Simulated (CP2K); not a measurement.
**CH2F3Ga (GaH2(CF3)): GFN1-xTB**

Aim: the energy difference between two shapes of CH2F3Ga (GaH2(CF3)) at GFN1-xTB, from 2 runs. 

The results are computed with CP2K 2026.2.

1 further run of the same task is left out (it didn't finish).

### 1 The system as given

The species is CH2F3Ga (7 atoms), meant as a singlet with charge 0. SMILES: `[H][Ga]([H])[C](F)(F)F`. Geometry: a GFN2-xTB relaxation, a rough one for these elements and not checked as a minimum.

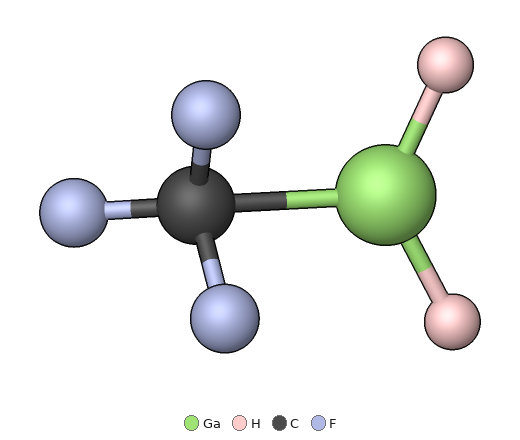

Viewed from a chosen angle; gallium green, hydrogen pink, carbon dark grey, fluorine light blue.

### 2 A single-point energy at GFN1-xTB

molecule.xyz

```xyz
7

Ga     0.591060     0.990820    -0.014350
H      2.129200     0.858300     0.178680
H     -0.334090     2.213080     0.255530
C     -0.422790    -0.734820    -0.365040
F      0.401340    -1.291360     0.644880
F     -0.859390    -1.756980    -1.081660
F     -1.505330    -0.279040     0.381950
```

gas.inp

```
&GLOBAL
    PROJECT gas
    RUN_TYPE ENERGY
    PRINT_LEVEL MEDIUM
&END GLOBAL

&FORCE_EVAL
    METHOD Quickstep
    &DFT
        &QS
            METHOD XTB
            EPS_DEFAULT 1.0E-10
            &XTB
                GFN_TYPE 1
                CHECK_ATOMIC_CHARGES F
            &END XTB
        &END QS
        &POISSON
            PERIODIC NONE
            POISSON_SOLVER ANALYTIC
        &END POISSON
        &SCF
            SCF_GUESS ATOMIC
            EPS_SCF 1.0E-06
            MAX_SCF 150
            &DIAGONALIZATION
                ALGORITHM STANDARD
            &END DIAGONALIZATION
            &MIXING
                METHOD BROYDEN_MIXING
                ALPHA 0.3
                NBUFFER 8
            &END MIXING
        &END SCF
        &PRINT
            &MOMENTS
                PERIODIC F
                REFERENCE COM
                MAX_MOMENT 1
            &END MOMENTS
            &MO ON
                ENERGIES T
                OCCUPATION_NUMBERS T
                NDIGITS 6
                &EACH
                    QS_SCF 0
                &END EACH
                ADD_LAST NUMERIC
            &END MO
            &HIRSHFELD OFF
            &END HIRSHFELD
        &END PRINT
    &END DFT
    &SUBSYS
        # box in angstrom
        &CELL
            ABC 19.6 20 17.7
            PERIODIC NONE
        &END CELL
        &TOPOLOGY
            COORD_FILE_NAME molecule.xyz
            COORD_FILE_FORMAT XYZ
            &CENTER_COORDINATES
            &END CENTER_COORDINATES
        &END TOPOLOGY
    &END SUBSYS
&END FORCE_EVAL
```

The run is started by

```console
$ OMP_NUM_THREADS=1 cp2k.psmp gas.inp > gas.out
```

The log of the run:

```text
CP2K| version string:                                       CP2K version 2026.2
[...]
 GLOBAL| Method name                                                        CP2K
[...]
 GLOBAL| Run type                                                         ENERGY
[...]
                             - Atoms:                                          7
[...]
                             - Spherical basis functions:                     29
[...]
 Number of electrons:                                                         30
[...]
     1 NoMix/Diag. 0.30E+00    0.0     0.84167130       -19.7531710731 -1.98E+01
[...]
    32 Broy./Diag. 0.30E+00    0.0     0.00000074       -19.9354722197  9.03E-08
  *** SCF run converged in    32 steps ***
[...]
 TB_DIPOLE| Moment [Debye]          1.79306738       2.98874856      -1.13965080
 TB_DIPOLE| Derivative [a.u.]       0.00000000       0.00000000       0.00000000
[...]
 ENERGY| Total FORCE_EVAL ( QS ) energy [hartree]            -19.935472219652343
[...]
```

Wall time 1.6 s (1 thread of Intel Xeon Platinum 8259CL at 2.50GHz (Skylake/Cascade Lake), shared host); peak memory 0.19 GiB.

### 3 The distorted shape, same level

molecule.xyz

```xyz
7

Ga     0.561576     0.946895    -0.040353
H      2.123514     0.856227     0.261286
H     -0.375924     2.140483     0.176909
C     -0.399084    -0.756440    -0.378507
F      0.446734    -1.287952     0.668365
F     -0.873932    -1.678690    -1.126322
F     -1.504813    -0.309038     0.350450
```

calc.inp

```
&GLOBAL
    PROJECT calc
    RUN_TYPE ENERGY
    PRINT_LEVEL MEDIUM
&END GLOBAL
&FORCE_EVAL
    METHOD QS
    &DFT
        &QS
            METHOD XTB
            EPS_DEFAULT 1.0E-10
            &XTB
                GFN_TYPE 1
                CHECK_ATOMIC_CHARGES F
            &END XTB
        &END QS
        &POISSON
            PERIODIC NONE
            POISSON_SOLVER ANALYTIC
        &END POISSON
        &SCF
            SCF_GUESS ATOMIC
            EPS_SCF 1.0E-06
            MAX_SCF 150
            &DIAGONALIZATION
                ALGORITHM STANDARD
            &END DIAGONALIZATION
            &MIXING
                METHOD BROYDEN_MIXING
                ALPHA 0.3
                NBUFFER 8
            &END MIXING
        &END SCF
        &PRINT
            &MOMENTS
                PERIODIC F
                REFERENCE COM
                MAX_MOMENT 1
            &END MOMENTS
            &MO ON
                ENERGIES T
                OCCUPATION_NUMBERS T
                NDIGITS 6
                &EACH
                    QS_SCF 0
                &END EACH
                ADD_LAST NUMERIC
            &END MO
            &HIRSHFELD OFF
            &END HIRSHFELD
        &END PRINT
    &END DFT
    &SUBSYS
        &CELL
            ABC 19.6 19.8 17.8
            PERIODIC NONE
        &END CELL
        &TOPOLOGY
            COORD_FILE_NAME molecule.xyz
            COORD_FILE_FORMAT XYZ
            &CENTER_COORDINATES
            &END CENTER_COORDINATES
        &END TOPOLOGY
    &END SUBSYS
&END FORCE_EVAL
```

The run is started by

```console
$ OMP_NUM_THREADS=1 cp2k.psmp -i calc.inp > calc.out 2>&1
```

The log of the run:

```text
CP2K| version string:                                       CP2K version 2026.2
[...]
 GLOBAL| Method name                                                        CP2K
[...]
 GLOBAL| Run type                                                         ENERGY
[...]
                             - Atoms:                                          7
[...]
                             - Spherical basis functions:                     29
[...]
 Number of electrons:                                                         30
[...]
     1 NoMix/Diag. 0.30E+00    0.0     0.88919144       -19.7399006967 -1.97E+01
[...]
    26 Broy./Diag. 0.30E+00    0.0     0.00000035       -19.9299557184  1.39E-06
  *** SCF run converged in    26 steps ***
[...]
 TB_DIPOLE| Moment [Debye]          1.53134225       2.54989410      -1.34513558
 TB_DIPOLE| Derivative [a.u.]       0.00000000       0.00000000       0.00000000
[...]
 ENERGY| Total FORCE_EVAL ( QS ) energy [hartree]            -19.929955718440269
[...]
```

It took 1.6 s on 1 thread of Intel Xeon Platinum 8259CL at 2.50GHz (Skylake/Cascade Lake), shared host; peak memory 0.19 GiB.

### 4 What came out

Level: GFN1-xTB.

| quantity | value |
| --- | --- |
| first shape: total energy | -19.93547 Eh |
| first shape: dipole moment (from atomic charges alone) | 3.67 D |
| first shape: HOMO energy | -12.07 eV |
| first shape: dispersion energy | -3.72 kJ/mol |
| distorted shape: total energy | -19.92996 Eh |
| distorted shape: dipole moment (from atomic charges alone) | 3.26 D |
| distorted shape: HOMO energy | -12.09 eV |
| distorted shape: dispersion energy | -3.74 kJ/mol |
| energy change with the atoms displaced | 0.150 eV |

In words: With the atoms displaced the energy rises by 0.15 eV (3.5 kcal/mol). The first shape isn't relaxed at this level, so the change isn't measured from a minimum. The dipole (first shape) comes from point charges on the atoms alone, without atomic dipoles, so it is partial. The dipole (distorted shape) comes from point charges on the atoms alone, without atomic dipoles, so it is partial.
